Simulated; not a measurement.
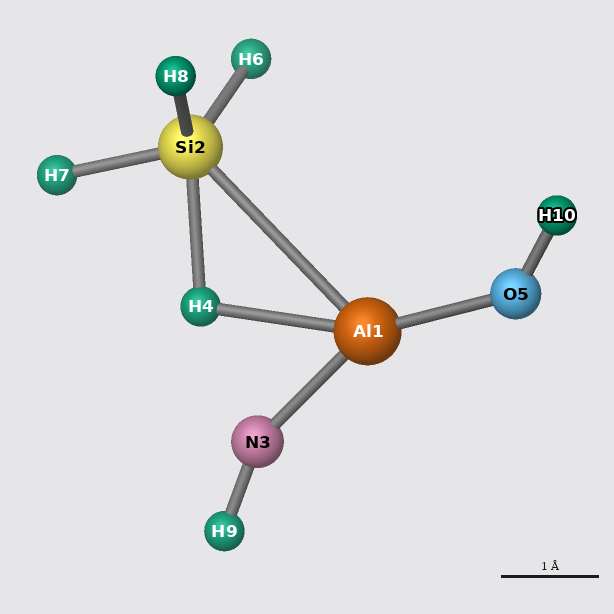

The picture comes from a calculation with the program.

Orthographic view with a scale bar. Geometry: start.

Reconstruct the coordinates (Å) as seen: x to the right, y up, z towards the viewer, origin at the mean of the atomic positions.

```xyz
10
AlH6NOSi
Al   0.91  -0.76   0.25
Si  -0.93   1.15  -0.23
N   -0.23  -1.91  -0.25
H   -0.82  -0.51  -0.33
O    2.45  -0.38   0.82
H   -0.30   2.07  -1.23
H   -2.31   0.86  -0.72
H   -1.08   1.89   1.07
H   -0.57  -2.84  -0.45
H    2.88   0.44   1.08
```

Time and hardware: a run of the PBE0-D4/def2-SVP calculation behind this (10 atoms in its input) needed 40 s (wall time) on 4 threads of Arm Neoverse V2. The host was shared with other jobs. The program was a development build.
